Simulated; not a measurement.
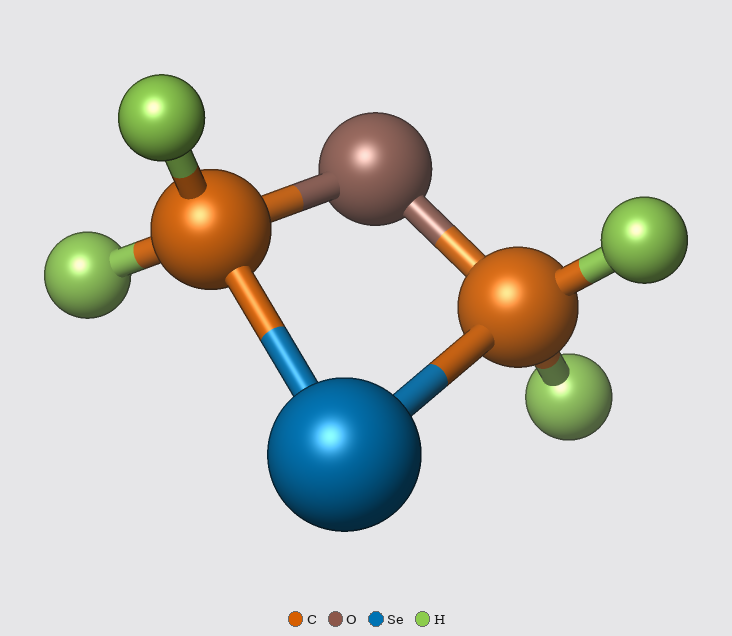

The computed structure is the end point of a PBE-D4/def2-SVP optimisation. No frequency run is at hand to confirm it as a minimum.

Draw it as a skeletal formula.

SMILES: C1OC[Se]1

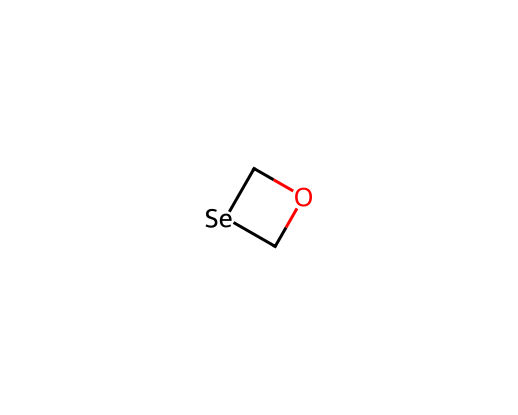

Time and hardware: the calculation behind this (8 atoms in its input) took 12 s of wall time on 2 threads of Arm Neoverse V2. The host was shared, so the time is rough. The program was a development build.
